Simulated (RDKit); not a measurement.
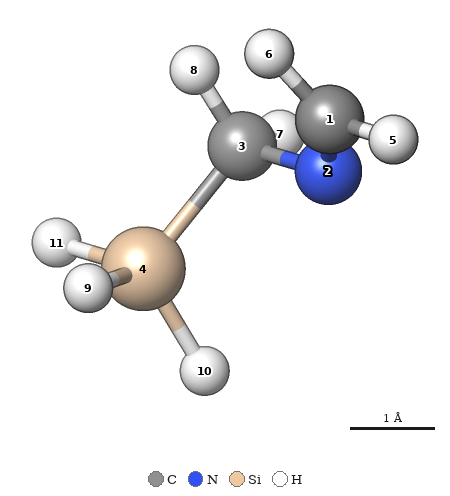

*The input geometry (ball-and-stick view, seen at a tilt; atoms are numbered from 1 in the order of the input).*

## Single-point calculation of C₂H₇NSi

The run: single-point calculation of C₂H₇NSi, SMILES C=NC[SiH3]. Method and program: MMFF94 (RDKit 2026.09.1).

The geometry comes from this level: PBE0-D4/def2-TZVP.

The input (ff.py)
```python
import json
import numpy as np
from rdkit import Chem
from rdkit.Chem import AllChem

molecule = Chem.MolFromMolFile("mol.sdf", removeHs=False)
symbols = [a.GetSymbol() for a in molecule.GetAtoms()]
start = molecule.GetConformer().GetPositions().copy()

props = AllChem.MMFFGetMoleculeProperties(molecule, mmffVariant="MMFF94")
ff = AllChem.MMFFGetMoleculeForceField(molecule, props)
e = ff.CalcEnergy()
g = np.array(ff.CalcGrad()).reshape(-1, 3)
print(f"MMFF94 energy {e:.5f} kcal/mol, gradient norm {np.linalg.norm(g):.4f} kcal/mol/angstrom")
print("atom  type  charge   gradient")
for i, a in enumerate(symbols):
    print(f"{a:<2}{i + 1:<3} {props.GetMMFFAtomType(i):4d} {props.GetMMFFPartialCharge(i):8.4f}  " + " ".join(f"{c:9.4f}" for c in g[i]))
names = ["Bond", "Angle", "StretchBend", "Oop", "Torsion", "VdW", "Ele"]
terms = []
for name in names:
    for other in names:
        getattr(props, f"SetMMFF{other}Term")(other == name)
    terms.append(AllChem.MMFFGetMoleculeForceField(molecule, props).CalcEnergy())
    print(f"{name:<12} {terms[-1]:11.5f} kcal/mol")
json.dump(dict(symbols=symbols, start=start.tolist(), energy=e, gradient=g.tolist(), charges_other=[props.GetMMFFPartialCharge(i) for i in range(len(symbols))], atom_types=[str(props.GetMMFFAtomType(i)) for i in range(len(symbols))], energy_term_names=names, energy_terms=terms), open("results.json", "w"))
```

File mol.sdf
```

     RDKit          3D

 11 10  0  0  0  0  0  0  0  0999 V2000
   -0.6394    1.8693    0.3639 C   0  0  0  0  0  0  0  0  0  0  0  0
   -0.9986    0.7131    0.0180 N   0  0  0  0  0  0  0  0  0  0  0  0
   -0.2990   -0.4170    0.5626 C   0  0  0  0  0  0  0  0  0  0  0  0
    0.7063   -1.2574   -0.8027 Si  0  0  0  0  0  4  0  0  0  0  0  0
   -1.1459    2.7335   -0.0632 H   0  0  0  0  0  0  0  0  0  0  0  0
    0.1669    2.0590    1.0866 H   0  0  0  0  0  0  0  0  0  0  0  0
   -1.0299   -1.1514    0.9179 H   0  0  0  0  0  0  0  0  0  0  0  0
    0.3652   -0.1617    1.4045 H   0  0  0  0  0  0  0  0  0  0  0  0
    1.7296   -0.3113   -1.3199 H   0  0  0  0  0  0  0  0  0  0  0  0
   -0.1798   -1.6830   -1.9145 H   0  0  0  0  0  0  0  0  0  0  0  0
    1.3899   -2.4501   -0.2324 H   0  0  0  0  0  0  0  0  0  0  0  0
  2  1  2  0
  3  2  1  0
  4  3  1  0
  5  1  1  0
  6  1  1  0
  7  3  1  0
  8  3  1  0
  9  4  1  0
 10  4  1  0
 11  4  1  0
M  END
$$$$
```

Machine: 1 thread of Intel Xeon @ 2.50GHz (Skylake/Cascade Lake), 12 GiB of memory available, shared host.

Launch command:
```bash
python ff.py
```

What the program printed
```
MMFF94 energy 40.26051 kcal/mol, gradient norm 50.6791 kcal/mol/angstrom
atom  type  charge   gradient
C 1      3   0.3300   -11.7261  -19.4458  -13.7390
N 2      9  -0.6960    22.4383   17.6667   21.2948
C 3      1   0.1655   -13.1804   14.7964   -4.8357
Si4     19   0.6805     1.6085   -0.7006   -4.9253
H 5      5   0.0600     2.1762   -9.3566    0.3563
H 6      5   0.0600    -1.8626   -4.4260   -0.4446
H 7      5   0.0000    -0.5616   -1.2582   -3.1189
H 8      5   0.0000     2.9782    1.4301    2.7173
H 9      5  -0.2000    -1.2007    0.1954    0.4369
H 10     5  -0.2000    -0.2246    1.1865    1.3052
H 11     5  -0.2000    -0.4451   -0.0879    0.9530
Bond             1.69478 kcal/mol
Angle            3.67879 kcal/mol
StretchBend     -1.61043 kcal/mol
Oop              0.00017 kcal/mol
Torsion          1.01919 kcal/mol
VdW              2.65730 kcal/mol
Ele             32.82072 kcal/mol
```

Key numbers

```json
{"quantity": "outcome", "value": "converged"}
{"quantity": "total energy", "value": "0.064159 hartree"}
{"quantity": "largest force", "value": "1.545 eV/Å"}
{"quantity": "peak memory", "value": "0.075 GiB"}
```

Time and hardware: the RDKit run behind this (11 atoms in its input) needed 0.34 s on one thread of Intel Xeon Platinum 8259CL (Skylake/Cascade Lake). The machine was shared with other jobs.
